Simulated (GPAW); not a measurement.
# Core-hole calculation of the Zn K edge in Zn2P2O7 (C2/m), part 2 of 3

What does one-electron theory with a core hole give for the Zn K edge of Zn2P2O7 (C2/m)?

GPAW 26.7.0; X-ray absorption from dipole matrix elements to empty bands, plane-wave PAW LDA.

So far. Step 2 (Ground state of the crystal): The mesh shows a gap of 3.50 eV, so the hole is first treated in a charged cell, without the excited electron. Step 3 (Spectrum without a core hole, Zn atom 1): Main maxima below 30 eV (height): 10.0 eV (1.87), 17.8 eV (0.90) and 29.2 eV (0.72). A K edge sees empty p states on the absorber.

## Step 5: Spectrum with FCH, Zn atom 1

The holes are 6.5 Å apart. In GPAW the data set carries the hole's charge, so charge=0 means a charged cell and charge=-1 a neutral one. The excited electron is left out and a uniform background balances the charge. After the field has converged, empty bands are computed with the density fixed and the dipole matrix elements are summed.

The input, xas.py:

```python
import numpy as np
from ase import Atoms
from ase.parallel import parprint, paropen
from gpaw import GPAW, PW, FermiDirac, Mixer, MixerDif, setup_paths
from gpaw.test import gen
setup_paths.insert(0, '.')
gen('Zn', name='fch1s', xcname='LDA', corehole=(1, 0, 1), write_xml=True)
from gpaw.mpi import world
world.barrier()

atoms = Atoms('Zn4P4O14',
    cell=[[2.165976, -4.194315, 4.408351],
     [2.165976, 4.194315, 4.408351],
     [-6.65253, 0, 0]],
    scaled_positions=[[0.440655, 0.059345, 0.75],
     [0.940655, 0.559345, 0.25],
     [0.059345, 0.440655, 0.75],
     [0.559345, 0.940655, 0.25],
     [0.453538, 0.453538, 0.238989],
     [0.953538, 0.953538, 0.738989],
     [0.046462, 0.046462, 0.261011],
     [0.546462, 0.546462, 0.761011],
     [0.39361, 0.39361, 0.773724],
     [0.89361, 0.89361, 0.273724],
     [0, 0, 0],
     [0.5, 0.5, 0.5],
     [0.10639, 0.10639, 0.726276],
     [0.60639, 0.60639, 0.226276],
     [0.290608, 0.98647, 0.360411],
     [0.790608, 0.48647, 0.860411],
     [0.51353, 0.209392, 0.139589],
     [0.01353, 0.709392, 0.639589],
     [0.209392, 0.51353, 0.139589],
     [0.709392, 0.01353, 0.639589],
     [0.98647, 0.290608, 0.360411],
     [0.48647, 0.790608, 0.860411]],
    pbc=True)
atoms.calc = calc = GPAW(legacy_gpaw=True, mode=PW(500), xc='LDA', setups={0: 'fch1s'},
    kpts={'size': (3, 3, 3), 'gamma': True}, occupations=FermiDirac(0.02),
    charge=0, mixer=Mixer(0.1, 5, 50), maxiter=150,
    convergence={'density': 0.0001}, txt='scf.txt')
energy = atoms.get_potential_energy() + calc.get_reference_energy()
ef = calc.get_fermi_level()
out = dict(energy=energy, fermi=ef, forces=atoms.get_forces().tolist())
parprint(f'all-electron energy {energy:.4f} eV, Fermi level {ef:.4f} eV')
ev = np.array([[calc.get_eigenvalues(k, s) for k in range(len(calc.get_ibz_k_points()))] for s in range(calc.get_number_of_spins())])
out['homo'], out['lumo'], out['counts'] = ev[ev < ef].max(), ev[ev > ef].min(), sorted(set((ev < ef).sum((0, 2)).tolist()))
out['filled'] = (ev[:, 0] < ef).sum(1).tolist()

from ase.units import Ha
from gpaw.xas import dipole_matrix_elements
nb = int(calc.get_number_of_electrons() / 2) + 149
top, nb = nb, nb + 8 + nb // 12
nscf = calc.fixed_density(kpts={'size': (3, 3, 3), 'gamma': True}, nbands=nb,
    convergence={'bands': top, 'eigenstates': 1e-5}, maxiter=60, txt='nscf.txt')
cell = atoms.cell.array
ops = [cell.T @ U.T @ np.linalg.inv(cell.T) for U in nscf.wfs.kd.symmetry.op_scc]
filled = [76]  # bands filled in the ground state, by spin
E = np.arange(-6, 34, 0.1)
fwhm = np.interp(E, [4, 25], [1.67, 3.5])
Y, X, zero, highest = 0, 0, 1e9, 1e9
for spin in range(nscf.get_number_of_spins()):
    wfs = nscf.wfs
    A = dipole_matrix_elements(wfs.setups[0])
    eps = np.zeros((wfs.kd.nibzkpts, nb))
    d = np.zeros((3, A.shape[1], wfs.kd.nibzkpts, nb), complex)
    for kpt in wfs.kpt_u:
        if kpt.s == spin and 0 in kpt.P_ani:
            eps[kpt.k] = kpt.eps_n * Ha
            d[:, :, kpt.k] = (kpt.weight * wfs.nspins / 2) ** 0.5 * np.inner(A, kpt.P_ani[0])
    world.sum(eps)
    world.sum(d)
    T = np.einsum('amkn,bmkn->abkn', d, d.conj()).real
    T = sum(np.einsum('ai,ijkn,bj->abkn', R, T, R) for R in ops) / len(ops)
    empty = np.ones_like(eps, bool) & (np.arange(nb) >= filled[spin])
    zero, highest = min(zero, eps[empty].min()), min(highest, eps[:, top - 1].min())
    lines = [(eps, T, empty)] if spin == 0 else lines + [(eps, T, empty)]
for eps, T, empty in lines:
    f = np.einsum('aakn->akn', T).reshape(3, -1)
    x = eps.ravel() - zero
    w = np.interp(x, E, fwhm) / 2.35482
    g = np.exp(-0.5 * ((E[:, None] - x) / w) ** 2) / (w * (2 * np.pi) ** 0.5)
    Y = Y + (f * empty.ravel()) @ g.T
    X = X + (f * ~empty.ravel()) @ g.T
out.update(E=E.round(2).tolist(), xas=Y.tolist(), xes=X.tolist(), zero=zero, valid=highest - zero, nk=len(eps), nb=nb)
for i in range(0, len(E), 10):
    parprint(f'{E[i]:7.2f}', *(f'{v:10.3e}' for v in Y[:, i]))
import json
with paropen('out.json', 'w') as f:
    json.dump(out, f)
```

Launch:

```console
> OMP_NUM_THREADS=1 mpirun -n 4 gpaw python xas.py
```

Numbers of over 12 decimals in the logs are rounded to 6 here.

Output:

```text
Input parameters:
  convergence: {density: 0.0001}
  kpts: {gamma: True,
         size: (3, 3, 3)}
  maxiter: 150
  mixer: {backend: pulay,
          beta: 0.1,
          method: separate,
          nmaxold: 5,
          weight: 50}
  mode: {ecut: 500.0,
         name: pw}
  occupations: {fixmagmom: False,
                name: fermi-dirac,
                width: 0.02}
  setups: {0: fch1s}

Initialize ...

[... PAW data sets ...]

Reference energy: -250953.068859  # eV

Spin-paired calculation

[... convergence settings ...]
Symmetries present (total): 1
  [... symmetry matrices ...]

27 k-points: 3 x 3 x 3 Monkhorst-Pack grid
14 k-points in the irreducible part of the Brillouin zone
       k-points in crystal coordinates                weights
   0:     0.00000000    0.00000000    0.00000000          1/27
   1:     0.00000000    0.00000000    0.33333333          2/27
   2:     0.00000000    0.33333333   -0.33333333          2/27
   3:     0.00000000    0.33333333    0.00000000          2/27
   4:     0.00000000    0.33333333    0.33333333          2/27
   5:     0.33333333   -0.33333333   -0.33333333          2/27
   6:     0.33333333   -0.33333333    0.00000000          2/27
   7:     0.33333333   -0.33333333    0.33333333          2/27
   8:     0.33333333    0.00000000   -0.33333333          2/27
   9:     0.33333333    0.00000000    0.00000000          2/27
          ...
  13:     0.33333333    0.33333333    0.33333333          2/27

Wave functions: Plane wave expansion
  Cutoff energy: 500.000 eV
  Number of coefficients (min, max): 6239, 6259
  Pulay-stress correction: 0.000000 eV/Ang^3 (de/decut=0.000000)
  Using FFTW library
  Wavefunction extrapolation:
    Improved wavefunction reuse through dual PAW basis

Occupation numbers: Fermi-Dirac:
  width: 0.0200  # eV

Eigensolver
   Davidson(niter=2)

Densities:
  Coarse grid: 35*35*35 grid
  Fine grid: 70*70*70 grid
  Total Charge: 1.000000

Density mixing:
  Method: separate
  Backend: pulay
  Linear mixing parameter: 0.1
  old densities: 5
  Width of damping distribution: 1.1
  Damping of long wavelength oscillations: 50

[... Hamiltonian set-up ...]
Number of atoms: 22
Number of atomic orbitals: 108
Number of bands in calculation: 96
Number of valence electrons: 152
Bands to converge: occupied

... initialized

Initializing position-dependent things.

Density initialized from atomic densities
Creating initial wave functions:
  96 bands from LCAO basis set

                  P
                         O
                       O Zn
             O
                       Zn
            OP O O
           O       O PO
           Zn
                     O
         ZnO
                P
                    O

Atomic positions and initial magnetic moments

Positions:
   0 Zn    -3.906409   -1.599334    2.204175    ( 0.0000,  0.0000,  0.0000)
   1 Zn     1.585832   -1.599334    6.612526    ( 0.0000,  0.0000,  0.0000)
   2 Zn    -3.906409    1.599334    2.204175    ( 0.0000,  0.0000,  0.0000)
   3 Zn     1.585832    1.599334    6.612526    ( 0.0000,  0.0000,  0.0000)
   4 P      0.374823    0.000000    3.998709    ( 0.0000,  0.0000,  0.0000)
   5 P     -0.785466   -0.000000    8.407060    ( 0.0000,  0.0000,  0.0000)
   6 P     -1.535112    0.000000    0.409642    ( 0.0000,  0.0000,  0.0000)
[...]
19 O     -2.689053   -2.918664    3.186894    ( 0.0000,  0.0000,  0.0000)
  20 O      0.368475   -2.918664    5.629808    ( 0.0000,  0.0000,  0.0000)
  21 O     -2.957790    1.275651    5.629808    ( 0.0000,  0.0000,  0.0000)

Unit cell:
           periodic     x           y           z      points  spacing
  1. axis:    yes    2.165976   -4.194315    4.408351    35     0.1736
  2. axis:    yes    2.165976    4.194315    4.408351    35     0.1736
  3. axis:    yes   -6.652530    0.000000    0.000000    35     0.1706

  Lengths:   6.458892   6.458892   6.652530
  Angles:  109.593695 109.593695  80.990669

Effective grid spacing dv^(1/3) = 0.1790

iter:   1  -181.813734
iter:   2  -174.460820   -0.38  -0.87
iter:   3  -165.939641   -0.57  -0.98
iter:   4  -165.970849   -1.46  -1.35
iter:   5  -165.771675   -2.03  -1.55
iter:   6  -165.682154   -3.07  -2.15
iter:   7  -165.668125   -3.11  -2.36
iter:   8  -165.668965c  -3.40  -2.74
iter:   9  -165.665014c  -3.95  -2.80
iter:  10  -165.664683c  -5.10  -3.20
iter:  11  -165.664563c  -5.73  -3.31
iter:  12  -165.664569c  -5.55  -3.43
iter:  13  -165.664478c  -5.91  -3.54
iter:  14  -165.664498c  -6.16  -3.72
iter:  15  -165.664470c  -6.37  -3.88
iter:  16  -165.664463c  -6.85  -4.21c
iter:  17  -165.664463c  -8.26c -5.08c

Converged after 17 iterations.

Dipole moment: (-1.034211, -0.597922, -0.689530) |e|*Ang

Energy contributions relative to reference atoms: (reference = -250953.068859)

Kinetic:        +92.033436
Potential:      -86.297272
External:        +0.000000
XC:            -171.312920
Entropy (-ST):   -0.000000
Local:           -0.087708
SIC:             +0.000000
--------------------------
Free energy:   -165.664463
Extrapolated:  -165.664463

Showing only first 2 kpts
 Kpt  Band  Eigenvalues  Occupancy
  0    74      2.93812    2.00000
  0    75      3.00766    2.00000
  0    76      5.50540    0.00000
  0    77      7.66885    0.00000

  1    74      2.96531    2.00000
  1    75      3.05240    2.00000
  1    76      5.79063    0.00000
[...]
Fermi level: 3.79560

Gap: 2.291 eV
Transition (v -> c):
  (s=0, k=5, n=75, [0.33, -0.33, -0.33]) -> (s=0, k=0, n=76, [0.00, 0.00, 0.00])
Direct/indirect transitions are different
Direct gap: 2.498 eV
Transition at: (s=0, k=0, n=75, [0.00, 0.00, 0.00])

Forces in eV/Ang:
  0 Zn    0.00000    0.44781   -0.00000
  1 Zn   -0.00000   -0.00984    0.00001
  2 Zn    0.00000    0.46056   -0.00001
  3 Zn   -0.00000   -0.33564    0.00001
  4 P    -0.03618    1.05682    0.46231
  5 P    -1.15289   -1.55104   -0.36943
  6 P     0.03620    1.05683   -0.46224
[...]
19 O    -0.53159    1.52434   -0.87698
 20 O    -0.00661    0.10982    0.28400
 21 O     0.53227    1.52559    0.87660
Scalar-relativistic atomic LDA calculation for Zn (Zinc, Z=30)
Core hole in 1s state (1s occupation: 1.0)
600 radial gridpoints.
|------------------------------------------------|
|------------------------------------------------|
[... the atom generator's iteration count ...]

Energy contributions:
-------------------------
Kinetic:    +1455.313461
XC:           -60.592874
Potential:  -2831.921453
-------------------------
Total:      -1437.200866

state      eigenvalue         ekin         rmax
-----------------------------------------------
1s^1.0 :  -362.370562   457.247084        0.033
2s^2.0 :   -45.586324    89.692358        0.186
2p^6.0 :   -40.551796    88.902557        0.147
3s^2.0 :    -5.578362    20.178333        0.572
3p^6.0 :    -3.921210    18.278078        0.568
3d^10.0:    -1.035193    13.091422        0.530
4s^2.0 :    -0.603317     2.163486        1.866
4p^0.0 :    -0.343743     1.345124        2.300
-----------------------------------------------
(units: Bohr and Hartree)

Generating PAW setup
Kinetic energy of the core from tauc = 1332.765430
Cutoffs:
rc(s)=2.430
rc(p)=2.400
rc(d)=2.230
rc(vbar)=2.260
rc(comp)=2.200
rc(nct)=2.430

Kinetic energy of the core states: 1320.072273
Charge: 1.0
Core electrons: 17.0
Valence electrons: 12.0
Pseudo-core charge: 0.063801
Shape function alpha=2.066
Pseudo-electron charge 3.436182
state    eigenvalue         norm
--------------------------------
4s(2) :    -0.603317     1.206269
*s    :     0.396683
4p(0) :    -0.343743     1.021921
*p    :     0.656257
3d(10):    -1.035193     0.095984
*d    :    -0.035193
--------------------------------

Diagonalizing with gridspacing h=0.050

state   all-electron     PAW
-------------------------------
4s:      -0.603317    -0.603615
4p:      -0.343743    -0.343956
3d:      -1.035193    -1.035651
*f:                   -0.018332
-------------------------------
all-electron energy -251118.7333 eV, Fermi level 3.7956 eV
[...]
31.00  1.596e-07  9.420e-08  1.177e-07
  32.00  1.635e-07  8.672e-08  1.144e-07
  33.00  1.574e-07  8.100e-08  1.146e-07
```

Elapsed: 4.1 min, on 4 MPI ranks of Arm Neoverse V2, shared host; peak memory 0.61 GiB; 16 min of CPU time.

The Zn K spectrum, Zn atom 1, full core hole (charged cell) (energy from the lowest empty level; intensity scaled to a mean of 1 over the first 20 eV; polarised curves are means over the symmetry-equivalent atoms):

```tsv
E (eV)	isotropic	ε ∥ x	ε ∥ y	ε ∥ z
-2.0	0.00	0.00	0.00	0.00
-0.5	0.00	0.00	0.01	0.00
1.0	0.02	0.01	0.03	0.01
2.5	0.14	0.16	0.04	0.23
4.0	1.80	1.86	0.74	2.80
5.5	2.16	2.32	2.22	1.95
7.0	1.64	1.95	1.91	1.06
8.5	1.59	2.03	1.76	1.00
10.0	1.31	1.24	1.51	1.18
11.5	1.11	0.69	1.29	1.35
13.0	0.80	0.53	0.93	0.95
14.5	0.65	0.42	0.85	0.70
16.0	0.61	0.47	0.74	0.60
17.5	0.64	0.70	0.69	0.53
19.0	0.67	0.76	0.64	0.62
20.5	0.61	0.58	0.59	0.66
22.0	0.59	0.47	0.63	0.68
23.5	0.61	0.46	0.66	0.70
25.0	0.59	0.48	0.63	0.66
26.5	0.56	0.51	0.57	0.61
28.0	0.56	0.55	0.52	0.61
29.5	0.60	0.68	0.50	0.62
31.0	0.62	0.80	0.47	0.59
```

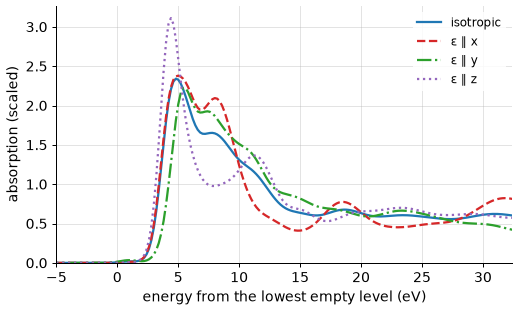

The Zn K edge, Zn atom 1, full core hole (charged cell): main maxima at 4.8 and 18.6 eV.

Main maxima below 30 eV (height): 4.8 eV (2.34) and 18.6 eV (0.68). 

The hole costs E(hole) − E(ground) = 9666.86 eV, and the lowest empty level of the hole cell on the spectrum's mesh lies at 5.51 eV, which puts the zero at 9672.37 eV. One term is added: -30.82 eV, since the hole is spin-paired here and a spin-polarised one costs that much less in the free atom (computed apart). The photon energy is then 9641.55 eV. The tabulated edge of the element is 9659 eV. The functional and the charged cell's background leave an error in such absolute values: in the free atom LDA prices this hole 19.1 eV below PBE (computed apart), and PBE is itself good to a few eV.

## Step 6: Cell without a hole, the energy reference

The cell and mesh change for the next run, so it gets a reference energy of its own.

The input, scf.py:

```python
import numpy as np
from ase import Atoms
from ase.parallel import parprint, paropen
from gpaw import GPAW, PW, FermiDirac, Mixer, MixerDif, setup_paths
from gpaw.test import gen
setup_paths.insert(0, '.')
gen('Zn', name='nch1s', xcname='LDA', corehole=(1, 0, 0), write_xml=True)
from gpaw.mpi import world
world.barrier()

atoms = Atoms('Zn2P2O7',
    cell=[[-1.160289, 0, 4.408351],
     [3.326265, -4.194315, 0],
     [3.326265, 4.194315, 0]],
    scaled_positions=[[0.5, 0.690655, 0.309345],
     [0.5, 0.309345, 0.690655],
     [0.907076, 0.214549, 0.214549],
     [0.092924, 0.785451, 0.785451],
     [0.78722, 0.619886, 0.619886],
     [0, 0, 0],
     [0.21278, 0.380114, 0.380114],
     [0.277078, 0.930197, 0.626059],
     [0.722922, 0.373941, 0.069803],
     [0.722922, 0.069803, 0.373941],
     [0.277078, 0.626059, 0.930197]],
    pbc=True)
atoms.calc = calc = GPAW(legacy_gpaw=True, mode=PW(500), xc='LDA', setups={0: 'nch1s'},
    kpts={'size': (4, 4, 4), 'gamma': True}, occupations=FermiDirac(0.02),
    charge=0, mixer=Mixer(0.1, 5, 50), maxiter=150,
    convergence={'density': 0.0001}, txt='scf.txt')
energy = atoms.get_potential_energy() + calc.get_reference_energy()
ef = calc.get_fermi_level()
out = dict(energy=energy, fermi=ef, forces=atoms.get_forces().tolist())
parprint(f'all-electron energy {energy:.4f} eV, Fermi level {ef:.4f} eV')
ev = np.array([[calc.get_eigenvalues(k, s) for k in range(len(calc.get_ibz_k_points()))] for s in range(calc.get_number_of_spins())])
out['homo'], out['lumo'], out['counts'] = ev[ev < ef].max(), ev[ev > ef].min(), sorted(set((ev < ef).sum((0, 2)).tolist()))
out['filled'] = (ev[:, 0] < ef).sum(1).tolist()
import json
with paropen('out.json', 'w') as f:
    json.dump(out, f)
```

Launch:

```console
> OMP_NUM_THREADS=1 mpirun -n 4 gpaw python scf.py
```

Output:

```text
Input parameters:
  convergence: {density: 0.0001}
  kpts: {gamma: True,
         size: (4, 4, 4)}
  maxiter: 150
  mixer: {backend: pulay,
          beta: 0.1,
          method: separate,
          nmaxold: 5,
          weight: 50}
  mode: {ecut: 500.0,
         name: pw}
  occupations: {fixmagmom: False,
                name: fermi-dirac,
                width: 0.02}
  setups: {0: nch1s}

Initialize ...

[...]
*s    :     0.771506
4p(0) :    -0.045217     1.008310
*p    :     0.954783
3d(10):    -0.383140     0.154691
*d    :     0.616860
--------------------------------

Diagonalizing with gridspacing h=0.050

state   all-electron     PAW
-------------------------------
4s:      -0.228494    -0.228671
4p:      -0.045217    -0.045275
3d:      -0.383140    -0.383726
*f:                    0.072913
-------------------------------
all-electron energy -130392.7862 eV, Fermi level 4.0824 eV
[key lines of the parts left out:]
Converged after 16 iterations.
Dipole moment: (0.000000, 0.000000, -0.000000) |e|*Ang
Free energy:    -76.414698
Fermi level: 4.08239
```

It took 22 s on 4 MPI ranks; peak memory 0.25 GiB; 88 s of CPU time.

Reference energy: -130392.786 eV with the cores included.

(Continued in part 3 of 3.)

[Banner, clock and machine lines of the logs are left out without a mark of their own.]

[Logs are printed without paths, hosts, clocks, repeated set-up lines and the standing remarks that a program may print on its own settings, such as how far it seeks lower states.]

[Hosts, paths, dates, database ids (printed as entryN), source tags and the programs' standing remarks are cut or masked in the printed files.]

[Lists of maxima count a maximum above −3 eV only where it reaches 4 % of the highest in the window and stands out from its surroundings by 2 % of it (1.5 % where it reaches 55 %); shoulders and weaker maxima are passed over, and of the rest the first, up to two pre-edge ones and the few strongest are named.]
